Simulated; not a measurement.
H4O2Sn···HF

The calculation's input:

```
crystal:
  periodic: [false, false, false]
  atoms:
    - { symbol: Sn, position_ang: [0.0, 0.0, 0.0] }
    - { symbol: H, position_ang: [0.0, 0.0, 2.09] }
    - { symbol: O, position_ang: [1.8483, 0.0, -0.6527] }
    - { symbol: H, position_ang: [2.1646, -0.9521, -0.7693] }
    - { symbol: O, position_ang: [-0.9232, 1.5994, -0.6527] }
    - { symbol: H, position_ang: [-1.881, 1.3686, -0.8751] }
    - { symbol: H, position_ang: [-0.8195, -1.4198, -0.5794] }
    - { symbol: F, position_ang: [1.1381, 1.7163, 0.6842] }
    - { symbol: H, position_ang: [0.5989, 0.9032, 1.8933] }
basis:
  gaussian: { orbitals: def2-SVP }
hamiltonian:
  xc: hf
relax:
  f_tol: 0.15
  max_steps: 25
  restrain:
    - { distance: [0, 7], at: 3.07, k: 30.0 }
    - { distance: [8, 1], at: 1.86, k: 30.0 }
    - { distance: [0, 1], at: 1.74, k: 30.0 }
    - { distance: [8, 7], at: 0.92, k: 30.0 }
output:
  orbitals: {}
```

Command:

```sh
dft run input.yaml --threads 1 --pin off --max-ram 2048MiB --backend cpu --events-out ev --progress --plain --runs-dir out
```

The fields are those of the run's last geometry, not of the input's.

Core potentials replace the inner electrons of Sn.

All numbers below come from an electronic-structure code, RHF/def2-SVP.

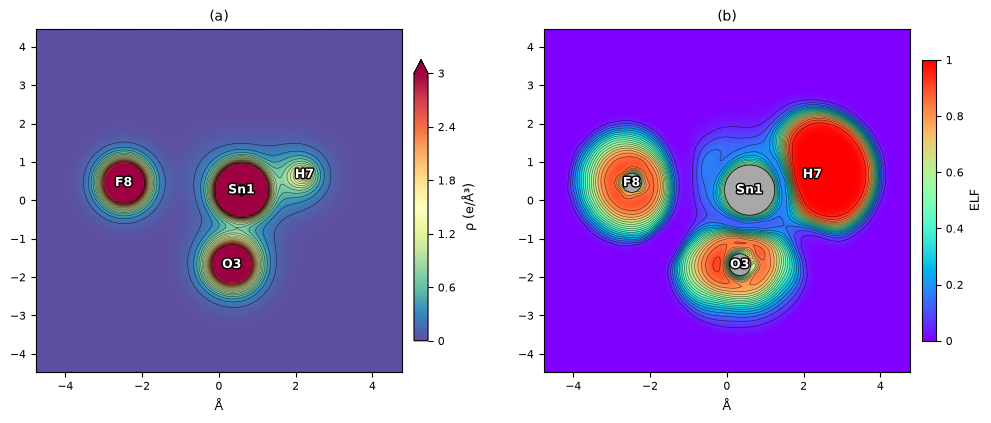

Figure 1. (a) electron density; (b) ELF on the plane of atoms O3, Sn1 and H7. Grey discs cover the atomic cores in the ELF map.

Question: What do the fields say about this system?

Answer: The section cuts through Sn, O, H and F sites. Sn–O (1.96 Å): ρ at the midpoint is about 0.75 e/Å³; the ELF peaks at about 0.85 in the valence shell of O, 0.6 Å from its nucleus, and drops to about 0.15 between the two atoms. Sn–H (1.69 Å): the density is about 1.2 e/Å³ at the midpoint; the ELF climbs to about 1 towards the hydrogen. The ELF also peaks beside O3 and F8, away from the bonds: lone-pair regions.

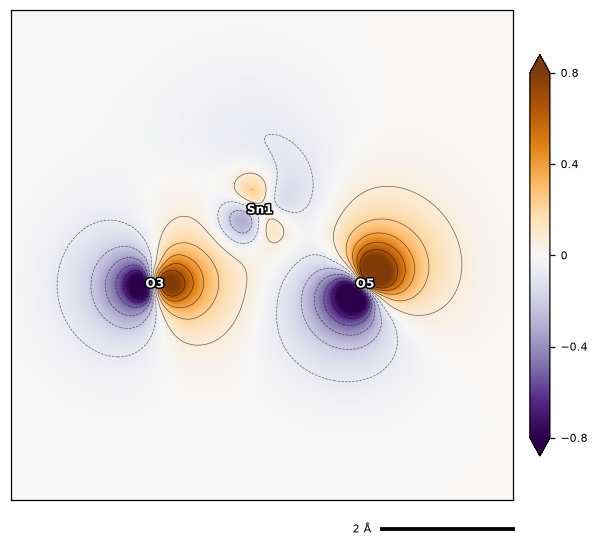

Figure 2. The HOMO−1 on the plane of atoms O3, Sn1 and O5 (values in Å⁻³ᐟ²; the overall sign is arbitrary).

Question: Where does this orbital lie, and at what energy?

Answer: By Hirshfeld shares it lies mainly on O5 (about 50 %), O3 (about 30 %) and Sn1 (about 10 %); largely a combination of lone pairs on O5 and O3. Its energy is −12.76 eV.

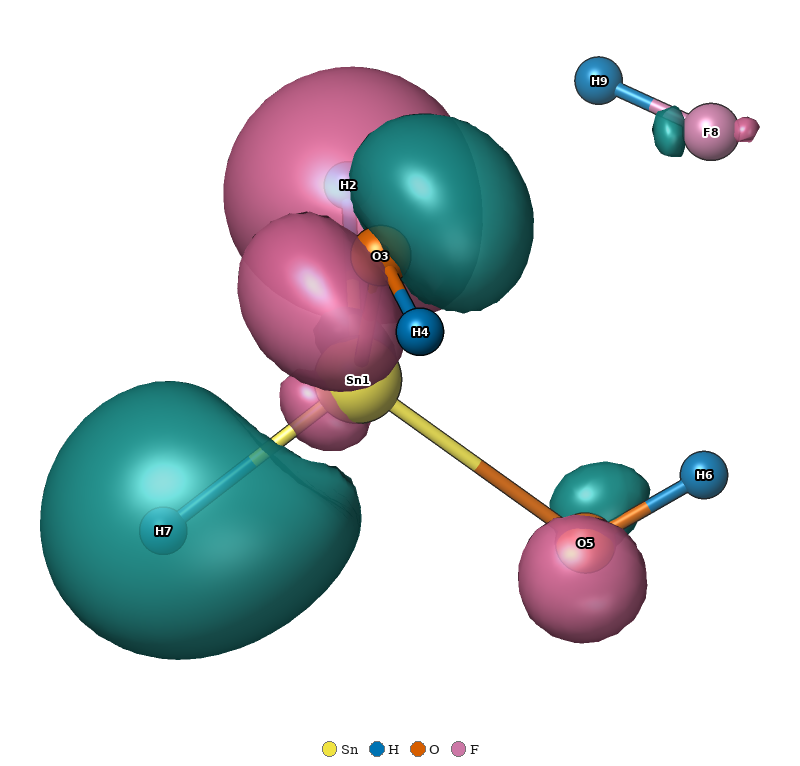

Figure 3. The HOMO at ±0.15 Å⁻³ᐟ² (teal and pink are the two phases), seen at an oblique angle.

Question: What is the character of this orbital?

Answer: It lies mainly on Sn1 (about 25 %), O3 (about 25 %), H7 (about 25 %) and H2 (about 20 %). Its energy is −12.33 eV.

The run behind this (9 atoms in its input) took 50 s (wall time) on one thread of Arm Neoverse V2, with a peak memory of 0.19 GiB. The host was shared with other jobs. The program was a development build.
